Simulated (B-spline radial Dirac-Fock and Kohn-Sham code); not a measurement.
The lawrencium atom. The calculation used Dirac partial waves in the static Dirac–Fock field with Furness–McCarthy exchange, no polarisation or absorption (a B-spline radial code).

A figure with this caption is to be made: «Differential cross section for elastic electron scattering and the Sherman function against angle at 13.9 keV and 19.2 keV, computed at the marked angles.» What will it show?

At 13.9 keV the cross section is 22.3 bohr²/sr at 5°, 0.0060 at 90° and 0.015 at 175°, with a minimum near 110°; among the marked angles the Sherman function is largest in size at 125° (−0.49), though it can peak far more sharply between them at a deep minimum; the integral is 3.47 bohr². At 19.2 keV the cross section is 17.3 bohr²/sr at 5°, 0.0034 at 90° and 0.0071 at 175°, with a minimum near 105°; among the marked angles the Sherman function is largest in size at 125° (−0.51), though it can peak far more sharply between them at a deep minimum; the integral is 2.89 bohr².

The result:

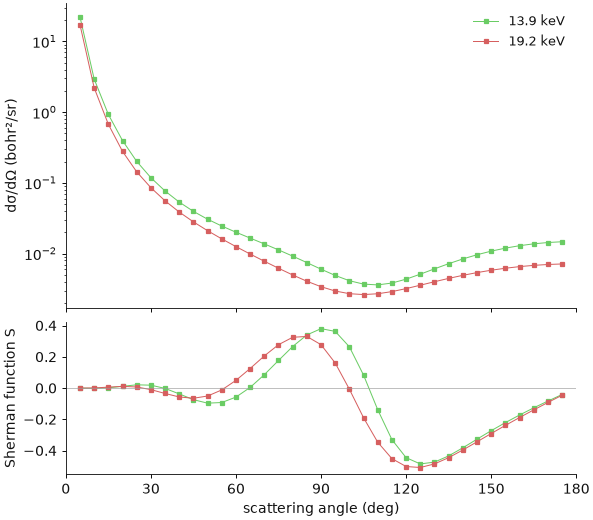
